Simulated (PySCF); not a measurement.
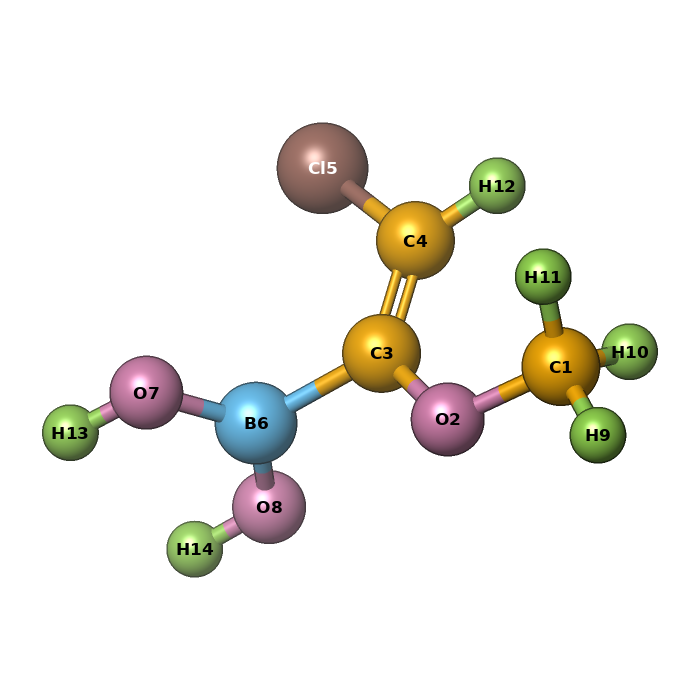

The computed structure is the end point of a GFN2-xTB optimisation. No frequency run is at hand to confirm it as a minimum. Method: B3LYP/pcJ-1 indirect spin-spin coupling, non-relativistic, gas phase (PySCF 2.14.0). Isotopes: 11B, 13C, 1H, 17O.

Give the spin–spin coupling constants of these pairs, with the number of bonds between them: B6/O8, B6/O7, O2/B6, C4/B6, B6/H14, B6/H13, C1/B6, B6/H12.

```tsv
pair	bonds apart	J (Hz)
B6, O8	1	−8.1
B6, O7	1	−8.3
O2, B6	2	−12.8
C4, B6	2	2.5
B6, H14	2	−2.6
B6, H13	2	−2.5
C1, B6	3	4.6
B6, H12	3	7.3
```

The geometry is semi-empirical. Around B such bond lengths and angles can be off by a tenth of an ångström or more and by several degrees, and values that hang on the shape move with them.

Run time: the B3LYP/pcJ-1 indirect spin-spin coupling run behind this (14 atoms in its input) took 2 min on one thread of Arm Neoverse N1, with a peak memory of 1.1 GiB. The host was shared with other jobs.
